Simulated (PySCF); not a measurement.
## Excited-state calculation of C$_{5}$H$_{6}$O$_{3}$

The run: excited-state calculation of C$_{5}$H$_{6}$O$_{3}$ (4-vinyl-1,3-dioxolan-2-one). Method and program: TDDFT OLYP/6-311+G(2d,p), vertical, gas phase, core orbitals frozen in the response (PySCF 2.14.0).

The geometry comes from this level: GFN2-xTB. It belongs to a series of runs on one base structure; here: OLYP/6-311+G(2d,p); 6 states.

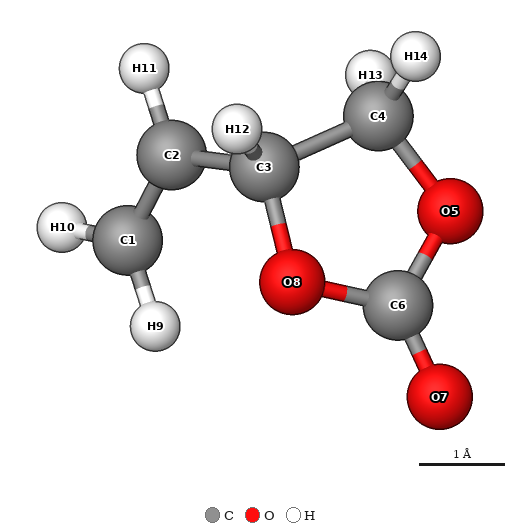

**Figure 1.** The structure (ball-and-stick view, seen at a tilt; atoms are numbered from 1 in the order of the input). Bond lengths as drawn: C–C 1.32 to 1.55 Å, C–H 1.08 to 1.10 Å and C–O 1.18 to 1.42 Å.

### Input file
```
{"job": {"kind": "uv", "xc": "OLYP", "basis": "6-311+G(2d,p)", "nstates": 6, "ntriplets": 5, "tda": false}, "charge": 0, "multiplicity": 1}
C      2.084632     0.405883    -0.092779
C      1.237536    -0.376264     0.546558
C     -0.223785    -0.068824     0.736518
C     -1.132140    -1.009656    -0.098495
O     -1.730566    -0.151217    -1.045377
C     -1.386615     1.127549    -0.807571
O     -1.763194     2.052478    -1.445317
O     -0.567680     1.217569     0.250986
H      1.771772     1.347539    -0.511501
H      3.119920     0.139070    -0.210114
H      1.540140    -1.319108     0.980153
H     -0.475277    -0.105550     1.803638
H     -0.559000    -1.775787    -0.627601
H     -1.916422    -1.484155     0.498734
```

The first line tells a small driver script what to run in PySCF; the rest is the geometry in Å.

Hardware: 1 CPU thread, shared host.

Run as:
```bash
OMP_NUM_THREADS=1 python <driver script> task.json out
```

### Output
```
coarse grid: 12408 points
cycle   1  E = -419.5302415573  dE =  1.419e+00  |g| = 1.138e+00  |ddm| = 3.877e+00
cycle   2  E = -418.4418163460  dE =  1.088e+00  |g| = 2.566e+00  |ddm| = 5.715e+00
cycle   3  E = -419.7024001265  dE = -1.261e+00  |g| = 5.802e-01  |ddm| = 5.127e+00
cycle   4  E = -419.7692661052  dE = -6.687e-02  |g| = 1.591e-01  |ddm| = 6.318e-01
cycle   5  E = -419.7730048823  dE = -3.739e-03  |g| = 5.537e-02  |ddm| = 1.857e-01
cycle   6  E = -419.7736937067  dE = -6.888e-04  |g| = 1.510e-02  |ddm| = 6.627e-02
cycle   7  E = -419.7737374273  dE = -4.372e-05  |g| = 4.751e-03  |ddm| = 1.805e-02
cycle   8  E = -419.7737411316  dE = -3.704e-06  |g| = 2.679e-03  |ddm| = 5.940e-03
final grid: 121896 points
cycle   9  E = -419.7936357013  dE = -1.077e-04  |g| = 2.774e-02  |ddm| = 1.881e-01
cycle  10  E = -419.7932607805  dE =  3.749e-04  |g| = 5.274e-02  |ddm| = 6.309e-02
cycle  11  E = -419.7937516156  dE = -4.908e-04  |g| = 7.527e-03  |ddm| = 4.491e-02
cycle  12  E = -419.7937613942  dE = -9.779e-06  |g| = 2.232e-03  |ddm| = 6.151e-03
cycle  13  E = -419.7937622454  dE = -8.513e-07  |g| = 5.504e-04  |ddm| = 2.297e-03
cycle  14  E = -419.7937623082  dE = -6.275e-08  |g| = 1.950e-04  |ddm| = 5.866e-04
cycle  15  E = -419.7937623173  dE = -9.169e-09  |g| = 7.226e-05  |ddm| = 3.140e-04
cycle  16  E = -419.7937623187  dE = -1.411e-09  |g| = 7.647e-06  |ddm| = 6.609e-05
cycle  17  E = -419.7937623188  dE = -1.137e-11  |g| = 2.675e-06  |ddm| = 2.031e-05
```

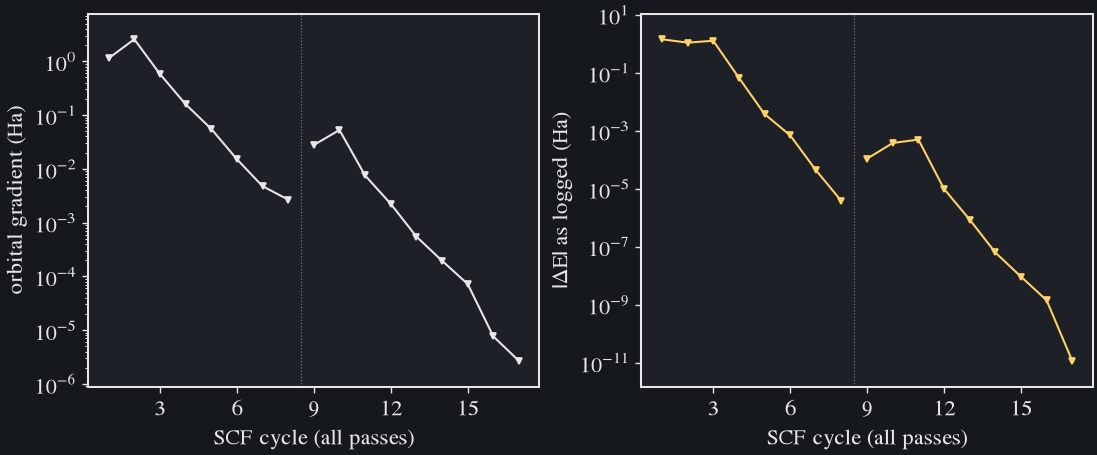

**Figure 2.** Convergence of the self-consistent field: orbital gradient and size of the energy change against the SCF cycle. The dotted line marks the change from a coarse to the final integration grid. The first 8 cycles use a coarse grid, the final grid takes over at cycle 9, and the field converges after 17 cycles in all.

```
converged SCF energy = -419.7937623188

Static polarisability (au): isotropic 68.334, principal 53.035 74.313 77.655

Singlet excitations
state   eV       nm        f      main configurations
  1   5.5973    221.5   0.00051   H->L 0.56, H-1->L 0.44
  2   5.9160    209.6   0.03140   H->L+1 0.50, H-1->L+1 0.18, H-1->L 0.16
  3   5.9697    207.7   0.00236   H-1->L+1 0.61, H->L+1 0.36
  4   6.0788    204.0   0.00473   H-2->L 0.86
  5   6.1903    200.3   0.00191   H-3->L 0.86, H-2->L 0.09
  6   6.3742    194.5   0.00792   H->L+2 0.94

Triplet excitations (Tamm-Dancoff, eV): 4.6509 5.5896 5.8955 5.9467 6.0318
```

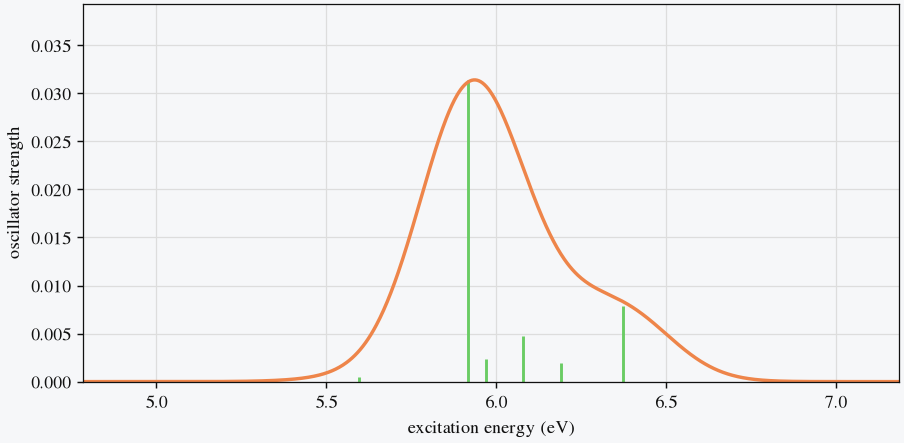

**Figure 3.** Computed excitations as sticks (degenerate states added up, dark ones marked on the axis), with a Gaussian envelope of 0.35 eV full width at half maximum, scaled to the tallest. Of the 6 states the lowest lies at 5.60 eV (f = 0.001); the strongest line is at 5.92 eV, or 210 nm (f = 0.031).

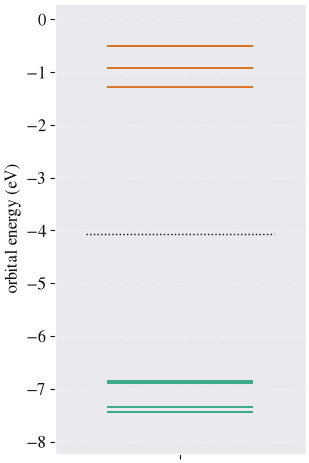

**Figure 4.** Orbital energies near the frontier; the dotted line parts filled from empty levels, and levels within 0.02 eV of each other stand side by side. Highest filled −6.86 eV, lowest empty −1.28 eV, 5.58 eV apart.

### Results in brief

```tsv
quantity	value
outcome	converged
total energy	−419.793762 hartree
HOMO	−6.86 eV
LUMO	−1.28 eV
dipole moment	5.13 D
mean polarisability	68.33 a.u.
lowest singlet excitation	5.60 eV
wall time	56 s
peak memory	0.76 GiB
```

### Notes

Settings chosen away from the usual ones: OLYP/6-311+G(2d,p); 6 states.

Hardware used: one thread of Intel Xeon Platinum 8375C. The machine was shared with other jobs.
